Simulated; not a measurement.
# Cl2F4Ta: the cost of one run

Method: UHF/def2-SVP.

1 further run of the same task is left out (it didn't finish).

### Step 1. Starting point

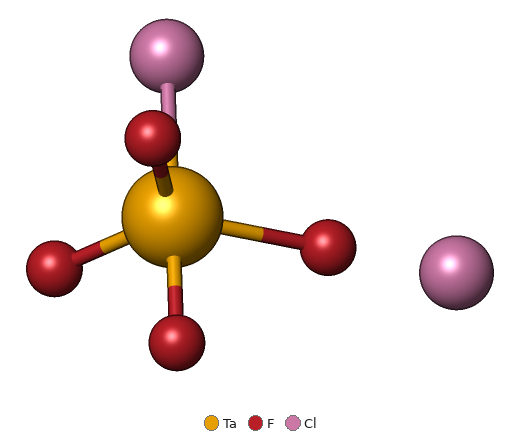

The starting structure, seen from a chosen angle (tantalum amber, fluorine red, chlorine pink).

Coordinates:

```xyz
7

Ta    0.0000    0.0000    0.0000
F     2.1800    0.0000    0.0000
F     0.0000    0.0000    1.9300
Cl    0.0000    0.0000   -2.4700
F    -0.9650    1.6714    0.0000
F    -0.9650   -1.6714    0.0000
Cl    3.9800    0.0000    0.0000
```

### Step 2. Pulling towards end A

Springs on the bonds that form and break draw the guess towards this end; the thresholds are loose.

Input file input.yaml:

```yaml
crystal:
  periodic: [false, false, false]
  atoms:
    - { symbol: Ta, position_ang: [0.0, 0.0, 0.0] }
    - { symbol: F, position_ang: [2.18, 0.0, 0.0] }
    - { symbol: F, position_ang: [0.0, 0.0, 1.93] }
    - { symbol: Cl, position_ang: [0.0, 0.0, -2.47] }
    - { symbol: F, position_ang: [-0.965, 1.6714, 0.0] }
    - { symbol: F, position_ang: [-0.965, -1.6714, 0.0] }
    - { symbol: Cl, position_ang: [3.98, 0.0, 0.0] }
magnetization:
  spin_polarized: true
  initial_magnetization: 1
basis:
  gaussian: { orbitals: def2-SVP }
hamiltonian:
  xc: hf
relax:
  f_tol: 0.15
  max_steps: 25
  restrain:
    - { distance: [1, 6], at: 2.7, k: 30.0 }
    - { distance: [0, 1], at: 1.93, k: 30.0 }
```

Launch:

```console
$ dft run input.yaml --threads 4 --pin off --max-ram 5120MiB --backend cpu --events-out ev --progress --plain --runs-dir out
```

Q: Estimate wall time and peak memory on 4 threads of Arm Neoverse V2, shared host.

About 30 s, with a peak of 0.49 GiB.
